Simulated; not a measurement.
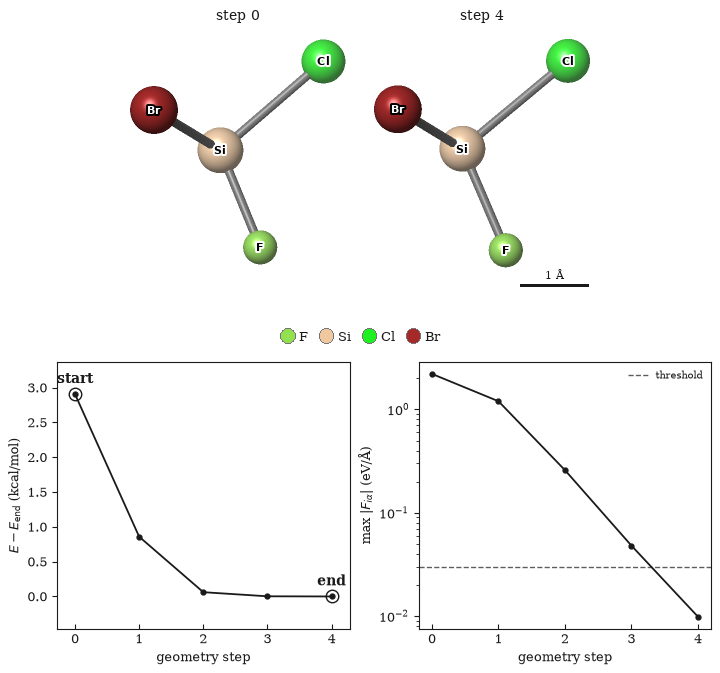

First and last geometry of a relaxation of SiBrClF (multiplicity 2) (coarse preliminary run), with the history of the run. A ball-and-stick model, seen from a free direction.

The start comes from a force field.

Level of theory: UKS PBE-D4/def2-SVP.

Input
```yaml
crystal:
  periodic: [false, false, false]
  atoms:
    - {symbol: F, position_ang: [-0.518500, 0.664000, -1.345300]}
    - {symbol: Si, position_ang: [-0.323700, -0.379100, -0.203100]}
    - {symbol: Cl, position_ang: [-1.033600, 0.389500, 1.560200]}
    - {symbol: Br, position_ang: [1.931300, -0.734700, -0.032100]}
basis:
  gaussian: {orbitals: def2-SVP}
magnetization: {spin_polarized: true, initial_magnetization: 1}
hamiltonian: {xc: pbe, dispersion: d4}
relax: {f_tol: 0.03, max_steps: 200}
```

What do the curves and the structures tell?

Answer. It converged. Over 4 geometry steps the energy falls by 2.91 kcal/mol. Largest force component: 2.2 eV/Å at the start, 0.0099 eV/Å at the end. The atom that moves furthest after the best rigid fit is F1 (0.051 Å). Largest moves by element: F 0.051 Å, Si 0.048 Å, Br 0.015 Å, Cl 0.013 Å. Some distances before and after: F1–Si2 1.559 → 1.635 Å, Si2–Br4 2.289 → 2.240 Å, Si2–Cl3 2.050 → 2.077 Å. Among the angles between lasting bonds that change: F1–Si2–Cl3 109.6° → 107.5°. The run took about 30 core-seconds on a shared host.

```csv
step,"E − E(0), kcal/mol","largest force component, eV/Å"
0,0.00,2.2070
1,-2.05,1.2000
2,-2.85,0.2585
3,-2.90,0.0481
4,-2.91,0.0099
```
